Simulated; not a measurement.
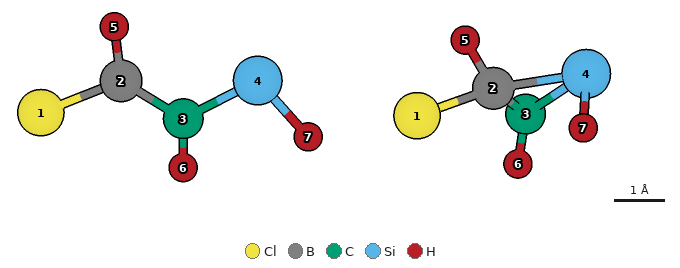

Two geometries of CH3BClSi (charge −1), drawn at one scale. One is the start of a relaxation, the other its converged end. The picture is a ball-and-stick view, seen from a free direction.

Computed with RKS PBE-D4/def2-SVPD. Set-up: force threshold 0.03 eV/Å; at most 250 steps.

Which geometry has the lower energy?

Answer. The left one is the relaxed one. The largest move after the best rigid fit is that of H7, 1.83 Å. By element the largest moves are H 1.83 Å, Cl 1.56 Å, C 1.11 Å, B 0.67 Å, Si 0.33 Å. Among the contacts that change: B2–Si4 1.939 → 2.826 Å, C3–Si4 2.156 → 1.823 Å, B2–H5 1.150 → 1.219 Å, Cl1–B2 1.803 → 1.867 Å. Bonds break, among them: B2–Si4 (1.94 → 2.83 Å). Among the angles between lasting bonds that change: B2–C3–Si4 61.1° → 117.1°, Cl1–B2–H5 76.5° → 110.9°, Si4–C3–H6 133.2° → 122.8°. Over 13 geometry steps the energy falls by 3.584 eV. Largest force component: 3.5 eV/Å at the start, 0.017 eV/Å at the end. The run took 43 s on 2 threads of Intel Xeon Platinum 8259CL @ 2.50GHz (shared host).
